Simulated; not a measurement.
# C₂H₅Br₃Ge (GeEtBr3): what the fields show

Input file:

```
crystal:
  periodic: [false, false, false]
  atoms:
    - {symbol: Ge, position_ang: [-0.299255, -0.435767, -1.333638]}
    - {symbol: C, position_ang: [-0.262662, -0.423647, 0.632406]}
    - {symbol: C, position_ang: [0.509082, 0.763676, 1.204346]}
    - {symbol: H, position_ang: [0.177879, -1.400889, 0.920496]}
    - {symbol: H, position_ang: [-1.328780, -0.432067, 0.941355]}
    - {symbol: H, position_ang: [0.502585, 0.729161, 2.312609]}
    - {symbol: H, position_ang: [1.566851, 0.759974, 0.872873]}
    - {symbol: H, position_ang: [0.060328, 1.728838, 0.894713]}
    - {symbol: Br, position_ang: [1.866005, -0.515846, -2.182493]}
    - {symbol: Br, position_ang: [-1.315445, 1.500026, -2.131636]}
    - {symbol: Br, position_ang: [-1.476588, -2.273458, -2.131040]}
basis:
  gaussian: {orbitals: def2-TZVP, initial_orbitals: start.molden}
hamiltonian: {xc: pbe0, dispersion: d4}
scf: {omitted_lower_state_checks: [starts]}
output: {forces: true, orbitals: {seedname: orbitals}}
```

Command:

```sh
dft run in.yaml --threads 2 --pin off --events-out ev --progress --plain --max-ram 22528MiB --backend cuda --devices 0, --max-vram 18GiB
```

Geometry: PBE-D4/def2-SVP; not at a stationary point (largest force 0.5 eV/Å).

Theory: RKS PBE0-D4/def2-TZVP.

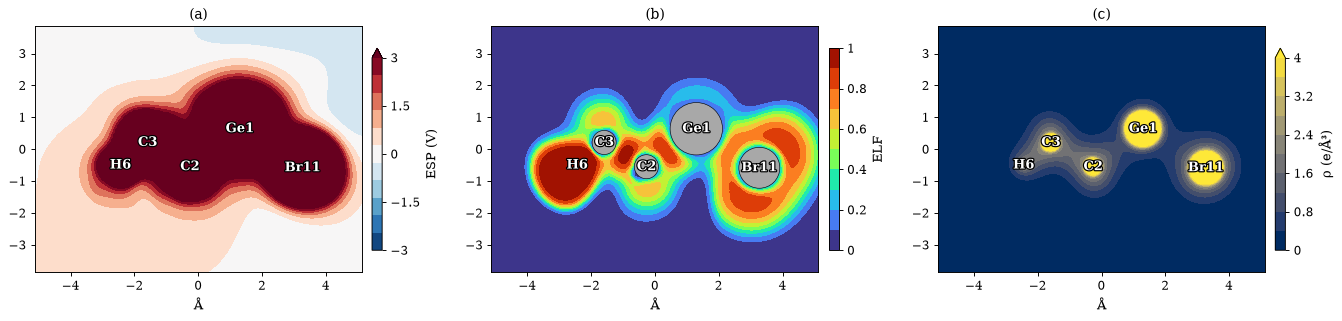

Figure 1. (a) molecular electrostatic potential; (b) ELF; (c) total electron density on the plane of atoms C2, Ge1 and Br11. Grey discs cover the atomic cores in the ELF map.

Q: What does the map show?

A: The plane passes through Ge, C, H and Br nuclei.
C–C (1.53 Å): ρ at the midpoint is about 1.6 e/Å³; the ELF peaks at about 0.95 between the atoms; a shared electron pair.
C–Ge (1.97 Å): ρ is about 0.88 e/Å³ halfway; the ELF peaks at about 0.90 in the valence shell of C, 0.7 Å from its nucleus, and is about 0.70 at the midpoint.
Ge–Br (2.32 Å): ρ at the midpoint is about 0.68 e/Å³; the ELF peaks at about 0.80 in the valence shell of Br, 1.0 Å from its nucleus, and is about 0.75 at the midpoint.
C–H (1.11 Å): ρ is about 1.9 e/Å³ halfway; the ELF climbs to about 1 towards the hydrogen, as it does in any bond to H (an ordinary covalent bond to hydrogen).
The ELF also peaks beside Br11, away from the bonds: lone-pair regions.
In this plane, outside the dense part of the molecule, the potential is most negative (−0.4 V) near Br9, which lies off the plane.

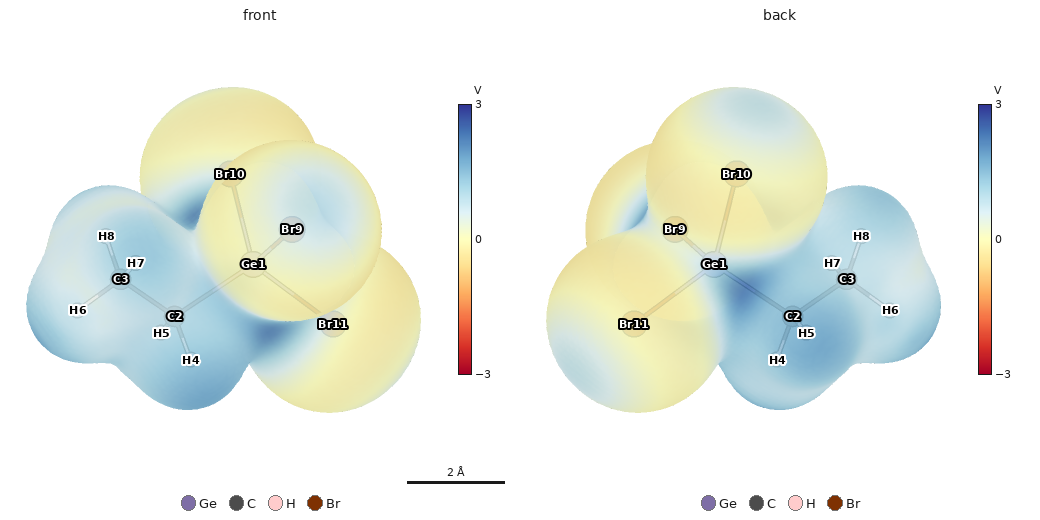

Figure 2. The electrostatic potential painted on the density surface at 0.004 e/bohr³, seen from the front and from behind; the colour scale runs from red (negative) to blue (positive).

Q: Which sites attract a positive test charge, and which a negative one?

A: A positive charge is drawn to the negative regions and a negative charge to the positive ones. The most negative region (about −0.3 V) lies over Br9, Br10 and Br11, the most positive (about +2.1 V) over Ge1. Br9 shows a σ-hole: about +0.9 V at the tip opposite its bond, against about −0.2 V on its flanks. Br10 shows a σ-hole: about +0.9 V at the tip opposite its bond, against about −0.2 V on its flanks. Br11 shows a σ-hole: about +0.9 V at the tip opposite its bond, against about −0.2 V on its flanks.

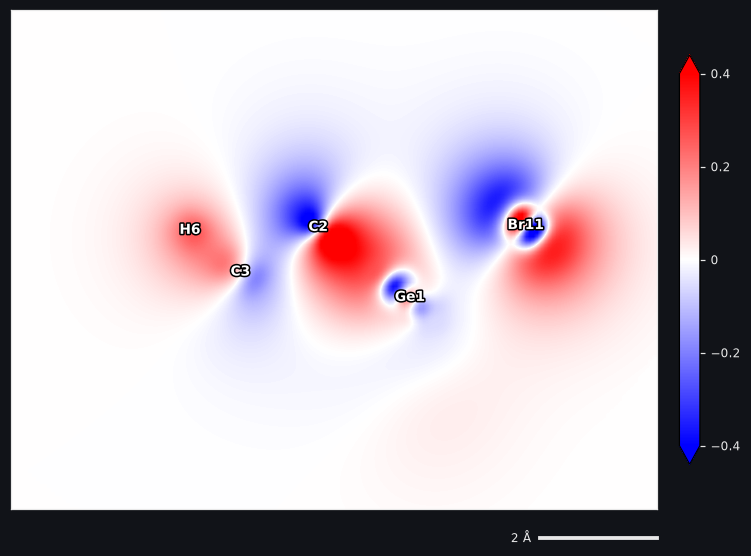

Figure 3. The HOMO−1 on the plane of atoms C2, C3 and H6 (values in Å⁻³ᐟ²; the overall sign is arbitrary).

Q: Describe this orbital and give its energy.

A: It lies mainly on Br11 (about 30 %), Br9 (about 20 %), Br10 (about 20 %), C2 (about 15 %) and Ge1 (about 10 %). Its energy is −8.50 eV.

Run time: the PBE0-D4/def2-TZVP single point behind this (11 atoms in its input) took 3.4 s of wall time on one NVIDIA H100 GPU, with 2 threads of AMD EPYC 7R13. The host and GPU were shared with other jobs. The program was a development build.
